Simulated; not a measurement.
# SiC (model cell, started as layered BN type): from the cell to its phonons

Wanted: vibrations and spectra of SiC (model cell, started as layered BN type); the cell is already relaxed. After the zone centre comes a 3×3×2 q mesh on a 15×15×8 k mesh.

Calculated with an electronic-structure code; DFT PBEsol, scalar-relativistic, plane waves, PAW.

The structure was built from a prototype and need not be the compound's stable phase.

## Step 1: The structure

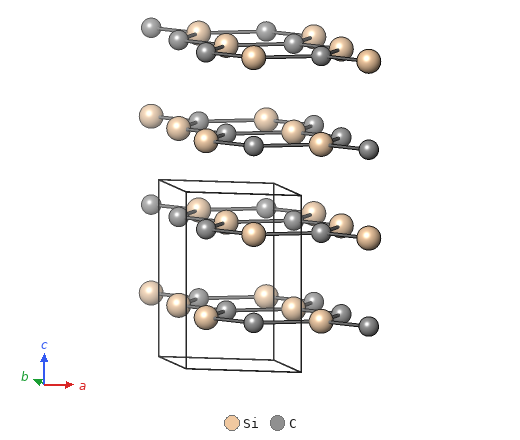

Start, viewed slightly off an axis; silicon light orange, carbon grey. 2×3×2 cells are drawn.

Structure file:

```cif
data_structure
_symmetry_space_group_name_H-M 'P6_3/mmc'
_symmetry_Int_Tables_number 194
_cell_length_a 3.1678
_cell_length_b 3.1678
_cell_length_c 4.6860
_cell_angle_alpha 90.000
_cell_angle_beta 90.000
_cell_angle_gamma 120.000
_cell_volume 40.72
loop_
_atom_site_label
_atom_site_type_symbol
_atom_site_symmetry_multiplicity
_atom_site_Wyckoff_symbol
_atom_site_fract_x
_atom_site_fract_y
_atom_site_fract_z
_atom_site_occupancy
Si1 Si 2 c 0.33333 0.66667 0.25000 1
C1 C 2 d 0.66667 0.33333 0.25000 1
```

## Step 2: Modes at Γ

The cell comes from relaxations at this level that are not shown. The zone centre comes first: it holds the modes that light can see, as far as symmetry allows. No field response is asked, since the mesh shows no gap.

input.yaml reads:

```yaml
crystal:
  lattice:
    - [3.1677838643, 0.0, 0.0]
    - [-1.5838919322, 2.7433813001, 0.0]
    - [0.0, 0.0, 4.6859849543]
  atoms:
    - { symbol: Si, position: [0.3333333333, 0.6666666667, 0.25] }
    - { symbol: Si, position: [0.6666666667, 0.3333333333, 0.75] }
    - { symbol: C, position: [0.6666666667, 0.3333333333, 0.25] }
    - { symbol: C, position: [0.3333333333, 0.6666666667, 0.75] }
kpoints:
  mp_grid: { grid: [15, 15, 8] }
hamiltonian:
  xc: pbesol
scf:
  occupations: { method: methfessel_paxton, width: 0.15 }
output:
  eigenvalues: true
phonons:
  method: dfpt
```

Started as:

```
dft run input.yaml --threads 4 --pin off --max-ram 7168MiB --backend cpu --events-out ev --progress --plain --runs-dir out
```

Numbers of over 12 decimals in the logs are rounded to 6 here.

The log of the run:

```text
zone centre: on kpoints.mp_grid the ground state, and the responses unless they are solved on pairs of k-points, stand on 320 of the mesh's 1800 k-points, reduced under 4 symmetry operations, with k and −k counted as one. Each operation leaves every solved displacement unchanged or reverses it
Engine: dft, x86_64-unknown-linux-gnu
Pseudopotentials: kind: paw
Pseudopotential: Si, paw, valence charge 4, recommended cutoff 420 eV (normal), Si.paw
Pseudopotential: C, paw, valence charge 4, recommended cutoff 420 eV (normal), C.paw
Functional definition: PBEsol
  exchange = pbesol_x
  correlation = pbesol_c
Crystal: 4 atoms, lattice volume = 40.723 Å³
Basis set: ecut = 420 eV, 795 PW (Γ), exchange–correlation on 48×48×64 points (8 copies of the dense FFT grid, shifted against one another)
Bands: 12, of which v1, the nominal top of the filled ones, is band 8 counted from 1 (7 counted from 0)
Symmetry: 24 space group operations
k-points: 320 of 1800 (irreducible under 4 space group operations, time reversal used)
Non-local potential: Si, projectors of the file, l = 0: 2, l = 1: 2, l = 2: 2
Non-local potential: C, projectors of the file, l = 0: 2, l = 1: 2, l = 2: 1
PAW form: soft (Blöchl's): semilocal exchange-correlation on the pseudo side does not see the compensation charge
PAW frozen core: Si, regenerated for the run's functional, and the local potential with it (the file was generated under x = pbe(κ = 0.804, μ = 0.219515), c = pbe(β = 0.066725))
PAW frozen core: C, regenerated for the run's functional, and the local potential with it (the file was generated under x = pbe(κ = 0.804, μ = 0.219515), c = pbe(β = 0.066725))
PAW one-centre angular grid: Si, 110 points (default); XC on 64 Gauss nodes
PAW one-centre angular grid: C, 110 points (default); XC on 64 Gauss nodes
Initial density: superposition of atomic densities (neutral atoms: chi_scale 0, normalization atom), corrected by the library's trained network
Initial wavefunctions: pseudopotential atomic-orbital guess
Functional: x = pbesol(κ = 0.804, μ = 0.123457), c = pbesol(β = 0.046)
SCF iter   1: F=—  HF=-1735.636604 eV  |F-HF|=—  |Δ(HF+E_count)|=         —  Δρ=3.92e-3  dr2=6.78e-3  ethr=1.77e-3  ⟨swp⟩=5.2  Hψ=24823  notcnv=0
preconditioner: auto → none  [metal: Δε(μ)=0.052 eV  Ē_g=11.513 eV  σ=0.150 eV  W_gap=0.29  n_scr=8 (ndim 8)  ℏωp=23.3 eV  f_vac=0.000  D(μ)=0.20/eV (n_scr^D=0)  sad-step TF]
SCF iter   2: F=—  HF=-1735.635732 eV  |F-HF|=—  |Δ(HF+E_count)|=   8.72e-4  S|Δr|=    0.00e0  Δρ=1.75e-3  dr2=1.34e-3  ethr=4.24e-5  ⟨swp⟩=1.3  Hψ=6983  notcnv=0
SCF iter   3: F=—  HF=-1735.635533 eV  |F-HF|=—  |Δ(HF+E_count)|=   1.99e-4  S|Δr|=    0.00e0  Δρ=4.34e-4  dr2=8.53e-5  ethr=8.35e-6  ⟨swp⟩=2.0  Hψ=6358  notcnv=0
SCF iter   4: F=—  HF=-1735.635522 eV  |F-HF|=—  |Δ(HF+E_count)|=   1.10e-5  S|Δr|=    0.00e0  Δρ=7.01e-5  dr2=9.22e-7  ethr=5.33e-7  ⟨swp⟩=2.3  Hψ=5980  notcnv=0
SCF iter   5: F=—  HF=-1735.635523 eV  |F-HF|=—  |Δ(HF+E_count)|=   1.09e-6  S|Δr|=    0.00e0  Δρ=8.39e-6  dr2=1.95e-8  ethr=5.76e-9  ⟨swp⟩=2.5  Hψ=6130  notcnv=0
SCF iter   6: F=—  HF=-1735.635523 eV  |F-HF|=—  |Δ(HF+E_count)|=   3.67e-9  S|Δr|=    0.00e0  Δρ=2.98e-6  dr2=2.44e-9  ethr=1.22e-10  ⟨swp⟩=2.0  Hψ=5809  notcnv=0
SCF iter   7: F=—  HF=-1735.635523 eV  |F-HF|=—  |Δ(HF+E_count)|=  3.82e-10  S|Δr|=    0.00e0  Δρ=1.62e-7  dr2=1.21e-11  ethr=1.53e-11  ⟨swp⟩=2.9  Hψ=7098  notcnv=0
SCF iter   8: F=-1735.635523 eV  HF=-1735.635523 eV  |F-HF|=4.55e-13  |Δ(HF+E_count)|=  2.05e-12  S|Δr|=    0.00e0  Δρ=2.20e-8  dr2=1.75e-13  ethr=1.00e-12  ⟨swp⟩=5.2  Hψ=15113  notcnv=0
SCF 1 converged in 8 iterations: F = -1735.635523 eV  dr2 = 1.75e-13
  greatest PAW one-centre occupation: 0.649 electrons in one spin orbital (limit 2), on the C atom at site 3 (counted from 0), in its partial waves of l = 0
DFPT response loops at Γ: preconditioner auto → Kerker (q_TF=auto, 2.335 Å⁻¹) (partly filled bands, converged f_vac=0.000); β = 1.00, the filter's whole step (`scf.mixing.beta` (0.50) is not read by the response loops under this deck's `scf.mixing.preconditioner`; to damp them name `kerker` or `kerker_dos`, under which they read `scf.mixing.beta`, and type it under 1.00, their step now; both keys bind the ground state too); Broyden in place of MSR1
SCF converged after 8 iterations
Stability not checked: this state was not tested for a lower state beside it, because cold or Methfessel-Paxton smearing, or corrected tetrahedra, fill the levels in a way that the test cannot read (fill_not_monotonic; see scf.lower_state_search)
Free energy (F): -1735.635523 eV
Harris-Foulkes:  -1735.635523 eV  (|F-HF|=4.55e-13)
Internal energy: -1735.635834 eV  (E = F + TS)
E sigma→0 (E₀):  -1735.635601 eV
Entropy (-TS):   0.000311 eV (0.078 meV/atom)
Fermi energy:    11.720213 eV
--- Per-component energies (eV) ---
  E_band       = 60.879738
  E_kinetic    = 271.678163
  E_local      = -202.956284  (includes V_loc(G=0)·N_el)
  E_nonlocal   = 103.000944
  E_hartree    = 62.999218
  E_xc         = -209.361142
  E_vxc        = -218.489424  (∫ρ·V_xc dr)
  E_paw        = -1188.362712  (= ΣΔE_a)
  E_vpaw       = -18.352131  (= ΣTr[D̂ρ^β])
  E_aug_tail   = 0.000028  (compensation charges beyond the density's cutoff)
  E_ewald      = -572.739373
  E_core_change = 0.105322  (= ΣΔE_core)
  E_smearing   = 0.000311  (= −TS)
  E_closure    = 0.000000  (closes the sum)
  Σ components = -1735.635523   (vs F -1735.635523, Δ=0.00e0)
--- Band table (eV; the first three rows and the last of 320) ---
  k-point 0: bands = [... 4 lower, 7.3276, 9.0085, 9.0085, 12.3537, 12.8073, 15.5120, 15.5120, 16.1630]
  k-point 1: bands = [... 4 lower, 7.3822, 8.9340, 8.9340, 11.7915, 12.9036, 15.5221, 15.5221, 16.5249]
  k-point 2: bands = [... 4 lower, 7.5412, 8.7271, 8.7271, 10.4918, 13.1942, 15.5963, 15.5963, 16.3771]
  k-point 319: bands = [... 4 lower, 5.0457, 5.0457, 9.3260, 9.3260, 14.3210, 14.3210, 16.2045, 16.2045]
--- Phonons (Γ-DFPT): 4 representative perturbations + reference, on 320 of 1800 k-points (Σ response iterations 12) ---
  k mesh reduced under 4 symmetry operations, with k and −k counted as one. Each operation leaves every solved displacement unchanged or reverses it
  ASR residual: 2.456e-5 → 0.000e0 eV/Å²; symmetrization residual: 3.230e-7 eV/Å²
  ASR residual per site (eV/Å²): 2.46e-5 2.46e-5 1.68e-5 1.68e-5
  Γ frequencies (cm⁻¹): -592.93 -88.01 0.00 0.00 0.00 212.39 212.39 586.02 916.03 916.03 925.13 925.13
  non-analytic LO–TO correction: not included (Born effective charges unavailable; polar crystals: no LO–TO splitting at Γ)
```

Run time: 5.8 s. Hardware: 4 threads of AMD EPYC 9R45 (Zen 5), shared host; peak memory 0.85 GiB; 20 s of CPU time.

Numbers from this step:

- volume per atom: 10.18 Å³
- gap on the k-mesh: 0 eV
- sum-rule residual before enforcement: 2.46e-5 eV/Å²
- point group: 6/mmm
- highest optical mode at the zone centre (no LO-TO term): 925.1 cm⁻¹
- lowest optical zone-centre mode: -592.9 cm⁻¹

Patterns of degenerate modes are one choice out of their space. Modes at Γ, with each element's share of the kinetic energy (negative means imaginary):

| mode | frequency (cm⁻¹) | symmetry | Si % | C % |
| --- | --- | --- | --- | --- |
| 1 | -592.9 | A2u | 30 | 70 |
| 2 | -88.0 | B1g | 91 | 9 |
| 3 | 0.0 | acoustic | 70 | 30 |
| 4 | 0.0 | acoustic | 70 | 30 |
| 5 | 0.0 | acoustic | 70 | 30 |
| 6 | 212.4 | E2g | 74 | 26 |
| 7 | 212.4 | E2g | 74 | 26 |
| 8 | 586.0 | B1g | 9 | 91 |
| 9 | 916.0 | E1u | 30 | 70 |
| 10 | 916.0 | E1u | 30 | 70 |
| 11 | 925.1 | E2g | 26 | 74 |
| 12 | 925.1 | E2g | 26 | 74 |

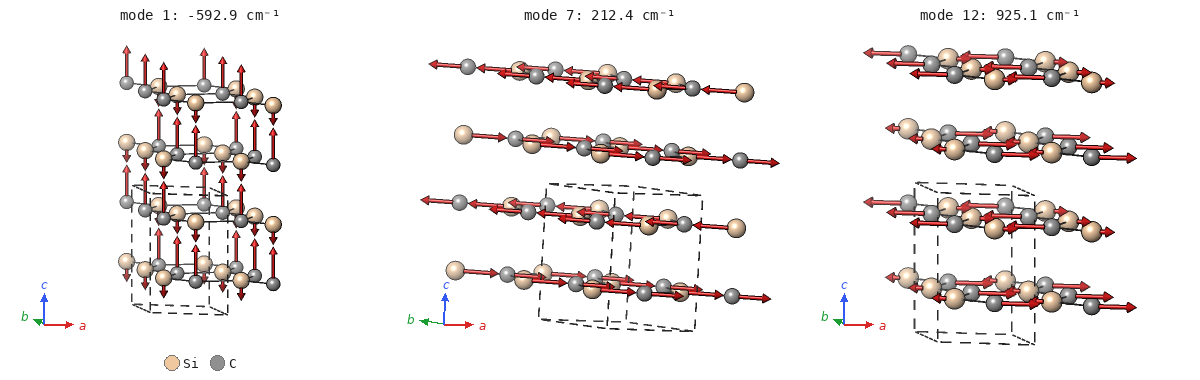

Displacement patterns of modes 1, 7 and 12 at Γ; arrows are exaggerated. 2×3×2 cells are drawn.

Before it was imposed, the acoustic sum rule was missed by 2.5e-5 eV/Å². Small misses are needed for a sound result but don't prove that mesh and cutoff are converged. The lowest optical mode is imaginary, 592.9i cm⁻¹, so the energy falls along it.

## Step 3: Response at finite wavevector

Stability and thermal properties need the whole zone. Linear response on a 3×3×2 q mesh gives force constants as far as a supercell of that size would.

Edit input.yaml of step 2 so:

```diff
@@ -20 +20,9 @@
   method: dfpt
+  qmesh: [3, 3, 2]
+  temperatures: { t_max: 1000, t_step: 50 }
+  qpath:
+    path:
+      - [[0.0, 0.0, 0.0], [0.5, 0.0, 0.0], [0.33333333, 0.33333333, 0.0], [0.0, 0.0, 0.0], [0.0, 0.0, 0.5], [0.5, 0.0, 0.5], [0.33333333, 0.33333333, 0.5], [0.0, 0.0, 0.5]]
+      - [[0.5, 0.0, 0.5], [0.5, 0.0, 0.0]]
+      - [[0.33333333, 0.33333333, 0.5], [0.33333333, 0.33333333, 0.0]]
+    npoints: 10
```

The log of the run:

```text
Warning: phonons: the dynamical matrix that this run interpolates holds no multipole term above the dipole-dipole one, and a site of this crystal is no centre of inversion, so its interpolated transverse optical and acoustic branches and sound speeds can stay off near Gamma, and the density of states and the thermodynamics with them. What a run solves at a wave vector of phonons.qpoints, Gamma apart, where the deck admits one, is free of this, and under fd what a larger phonons.supercell samples
[...]
Crystal: 4 atoms, lattice volume = 40.723 Å³
Basis set: ecut = 420 eV, 795 PW (Γ), exchange–correlation on 48×48×64 points (8 copies of the dense FFT grid, shifted against one another)
Bands: 12, of which v1, the nominal top of the filled ones, is band 8 counted from 1 (7 counted from 0)
Symmetry: 24 space group operations
k-points: 135 of 1800
[...]
SCF iter   1: F=—  HF=-1735.636613 eV  |F-HF|=—  |Δ(HF+E_count)|=         —  Δρ=3.92e-3  dr2=6.78e-3  ethr=1.77e-3  ⟨swp⟩=5.1  Hψ=10459  notcnv=0
[...]
SCF iter   8: F=-1735.635523 eV  HF=-1735.635523 eV  |F-HF|=6.82e-13  |Δ(HF+E_count)|=  1.82e-12  S|Δr|=    0.00e0  Δρ=2.20e-8  dr2=1.78e-13  ethr=1.00e-12  ⟨swp⟩=5.2  Hψ=6374  notcnv=0
SCF 1 converged in 8 iterations: F = -1735.635523 eV  dr2 = 1.78e-13
[...]
iter 1 solved again at ethr=4.42e-8 eV; its pass at ethr=3.10e-3 eV (dr2=7.08e-6 eV) is discarded
SCF iter   1: F=—  HF=-1735.635523 eV  |F-HF|=—  |Δ(HF+E_count)|=         —  Δρ=2.94e-7  dr2=1.59e-11  ethr=4.42e-8  ⟨swp⟩=3.1  Hψ=15473  notcnv=0
eigensolver tolerance schedule: the retry pair's looser diagonalisation over-reported the residual by 445744.86 of it (diagonalisation noise at an unbounded share of the residual, at the tolerance the schedule requests for it); recorded, not acted on — ethr = c·dr2/N_el stays at c = 1.0e-1
[...]
SCF iter   2: F=—  HF=-1735.635523 eV  |F-HF|=—  |Δ(HF+E_count)|=   1.10e-7  S|Δr|=    0.00e0  Δρ=1.44e-7  dr2=4.82e-12  ethr=1.00e-12  ⟨swp⟩=2.4  Hψ=8088  notcnv=0
SCF iter   3: F=-1735.635523 eV  HF=-1735.635523 eV  |F-HF|=4.55e-13  |Δ(HF+E_count)|=  2.27e-12  S|Δr|=    0.00e0  Δρ=9.41e-8  dr2=1.62e-12  ethr=1.00e-12  ⟨swp⟩=1.0  Hψ=3780  notcnv=0
SCF 2 converged in 3 iterations: F = -1735.635523 eV  dr2 = 1.62e-12
phonons: the bands overlap, so this run is a metal and interpolates without the dipole-dipole term. If the crystal is really an insulator or semiconductor, its LO-TO splitting is missing
NSCF: frozen V_eff on 135 k-points
WARN: eigensolver did not converge in 13 slots of this pass, the one above among them; of largest residual over every band (k=31): 1 band(s) unlocked (lowest unlocked band 11, counted from 0; max residual 4.65e-4 eV among the unlocked bands, 4.65e-4 eV over every band); of lowest unlocked band (k=12): band 11
[...]
DFPT response loops at q = (0, 0, 0) (fractional): preconditioner auto → Kerker (q_TF=auto, 2.335 Å⁻¹) (partly filled bands, converged f_vac=0.000); β = 1.00, the filter's whole step (`scf.mixing.beta` (0.50) is not read by the response loops under this deck's `scf.mixing.preconditioner`; to damp them name `kerker` or `kerker_dos`, under which they read `scf.mixing.beta`, and type it under 1.00, their step now; both keys bind the ground state too); Broyden in place of MSR1
[...]
SCF converged after 8 iterations
[...]
Free energy (F): -1735.635523 eV
[...]
Internal energy: -1735.635834 eV  (E = F + TS)
E sigma→0 (E₀):  -1735.635601 eV
Entropy (-TS):   0.000311 eV (0.078 meV/atom)
Fermi energy:    11.720213 eV
[...]
--- Band table (eV; the first three rows and the last of 135) ---
  k-point 0: bands = [... 4 lower, 7.3276, 9.0085, 9.0085, 12.3537, 12.8073, 15.5120, 15.5120, 16.1630]
  k-point 1: bands = [... 4 lower, 7.3822, 8.9340, 8.9340, 11.7915, 12.9036, 15.5221, 15.5221, 16.5249]
  k-point 2: bands = [... 4 lower, 7.5412, 8.7271, 8.7271, 10.4918, 13.1942, 15.5963, 15.5963, 16.3771]
  k-point 134: bands = [... 4 lower, 3.7590, 3.7590, 9.9633, 9.9633, 14.0143, 14.0143, 17.0232, 17.0232]
--- Phonons (Γ-DFPT): 4 representative perturbations + reference (Σ response iterations 12) ---
  ASR residual: 2.513e-5 → 0.000e0 eV/Å²; symmetrization residual: 3.006e-7 eV/Å²
  ASR residual per site (eV/Å²): 2.51e-5 2.51e-5 1.65e-5 1.65e-5
[...]
--- Phonons (arbitrary-q DFPT): 6 irreducible q on the 3×3×2 mesh ---
  q = [0.0000, 0.0000, 0.0000] (star 1, of the zone-centre solve; hermiticity 2.21e-8, symmetrization 9.88e-12): -592.93 -88.01 -0.00 0.00 0.00 212.39 212.39 586.02 916.03 916.03 925.13 925.13
  q = [0.0000, 0.0000, -0.5000] (star 1, 4 solved perturbations in 910 linear systems a pass and spin channel, the states on 320 of 1800 k-point pairs; hermiticity 2.80e-8, symmetrization 6.67e-9): 148.54 148.54 177.48 177.48 177.48 177.48 543.20 543.20 920.35 920.35 920.35 920.35
  q = [0.0000, 0.3333, 0.0000] (star 6, 6 solved perturbations on 600 of 1800 k-point pairs; hermiticity 1.93e-8, symmetrization 2.28e-11): -477.24 -259.01 211.05 275.55 317.27 468.67 523.01 525.77 883.55 897.58 917.21 971.38
[...]
sum rule: each row above includes the acoustic sum rule's correction from the zone centre's row sums; it moved no ω² by more than (0.61 cm⁻¹)²
  mesh force constants: q→R imaginary residual 1.52e-16; ASR residual 2.513e-5 → 0.000e0 eV/Å²; symmetrization residual 2.842e-14 eV/Å²
  interpolated dispersion: 93 rows × 12 modes
  density of states and harmonic sums: on the 24×24×14 q-mesh, interpolated from the force constants of a 3×3×2 supercell (no non-analytic term)
  largest difference from the sums on the solved wave vectors: F 8.23e-2 eV, S 1.22e-4 and C_V 3.96e-5 eV/K
  zero-point energy: 0.370360 eV/cell   skipped modes (ω ≤ 0): 749, of them read as no rigid motion or as one in doubt: 746 (1.627e0 modes/cell left out, lowest -592.93 cm⁻¹)   left out of the sums: 1.36e-1 of the cell's modes: C_V's classical limit lies that fraction below 3 k_B per atom; for a crystal, a wire or a layer, F and S can be off by more, and a phonons.interpolated_qmesh denser along its periods is the remedy for the sampling
```

It took 40 s on 4 threads; peak memory 1 GiB.

Numbers from this step:

```
sum-rule residual before enforcement                    : 2.51e-5 eV/Å²
lowest frequency on the path                            : -592.9 cm⁻¹
highest frequency on the path or at a solved wavevector : 973 cm⁻¹
lowest mode on the q mesh (acoustic modes at Γ apart)   : -592.9 cm⁻¹
```

Frequencies (cm⁻¹) solved at each irreducible wavevector; negative means imaginary. Frequencies by wavevector, by row:

| q in reciprocal lattice units | star | mode 1 | mode 2 | mode 3 | mode 4 | mode 10 | mode 11 | mode 12 |
| --- | --- | --- | --- | --- | --- | --- | --- | --- |
| 0 0 0 | 1 | -592.9 | -88 | 0 | 0 | 916 | 925.1 | 925.1 |
| 0 0 -0.5 | 1 | 148.5 | 148.5 | 177.5 | 177.5 | 920.4 | 920.4 | 920.4 |
| 0 0.3333 0 | 6 | -477.2 | -259 | 211.1 | 275.6 | 897.6 | 917.2 | 971.4 |
| 0 0.3333 -0.5 | 6 | 81.6 | 81.6 | 290.7 | 290.7 | 902.9 | 925.9 | 925.9 |
| 0.3333 0.3333 0 | 2 | -365.7 | -365.7 | 383.7 | 428.7 | 839.6 | 904.6 | 968.5 |
| 0.3333 0.3333 -0.5 | 2 | 128.8 | 128.8 | 139.3 | 139.3 | 831 | 945 | 945 |

Interpolated from a 3×3×2 q mesh. Phonon branches along the path, in cm⁻¹:

| point | branch 1 | branch 2 | branch 3 | branch 4 | branch 9 | branch 10 | branch 11 | branch 12 |
| --- | --- | --- | --- | --- | --- | --- | --- | --- |
| Γ | -593 | -88 | 0 | 0 | 916 | 916 | 925 | 925 |
| M | -421 | -316 | 233 | 349 | 863 | 897 | 914 | 937 |
| K | -366 | -366 | 384 | 429 | 840 | 840 | 905 | 968 |
| Γ | -593 | -88 | 0 | 0 | 916 | 916 | 925 | 925 |
| A | 148 | 148 | 178 | 178 | 920 | 920 | 920 | 920 |
| L | 77 | 77 | 222 | 222 | 898 | 898 | 899 | 899 |
| H | 129 | 129 | 139 | 139 | 831 | 831 | 945 | 945 |
| A | 148 | 148 | 178 | 178 | 920 | 920 | 920 | 920 |
| jump to L | 77 | 77 | 222 | 222 | 898 | 898 | 899 | 899 |
| M | -421 | -316 | 233 | 349 | 863 | 897 | 914 | 937 |
| jump to H | 129 | 129 | 139 | 139 | 831 | 831 | 945 | 945 |
| K | -366 | -366 | 384 | 429 | 840 | 840 | 905 | 968 |

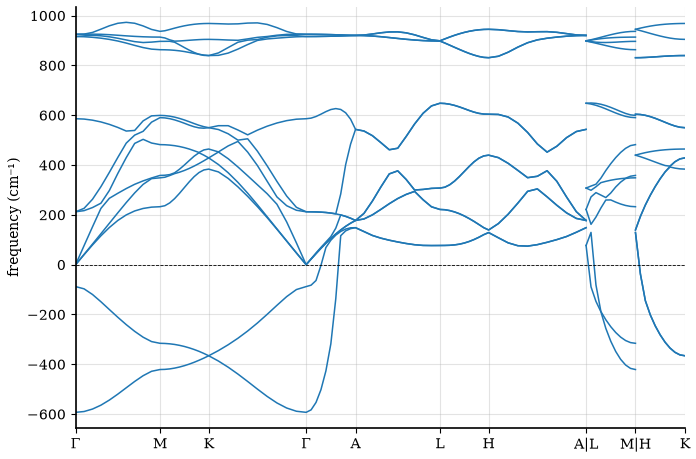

Phonon branches along the path.

(Continued in part 2 of 2.)

[Logs are printed without paths, hosts, clocks, repeated set-up lines and the standing remarks that a program may print on its own settings, such as how far it seeks lower states.]

[Hosts, paths, dates, database ids (printed as entryN), source tags and the programs' standing remarks are cut or masked in the printed files.]
